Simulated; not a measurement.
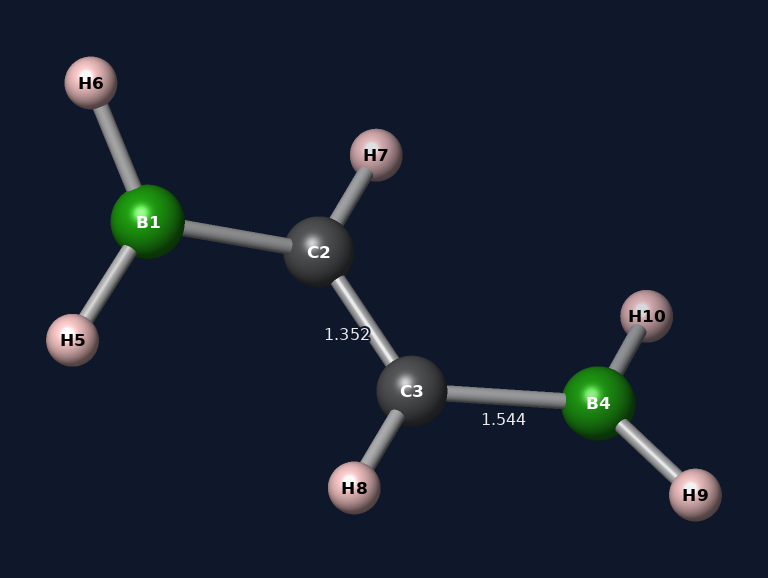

The numbers beside the sticks are distances in Å. Sticks don't show bond order. Computed geometry: PBE0-D4/def2-TZVP optimisation.

Question: Assign a bond order to each marked bond.

Answer: C2–C3 double; C3–B4 single.

Question: Write the SMILES.

Answer: B/C=C/B

Time and hardware: a run of the PBE0-D4/def2-TZVP relaxation behind this (10 atoms in its input) took 61 s of wall time on 2 threads of Arm Neoverse V1. The host was shared with other jobs. The program was a development build.
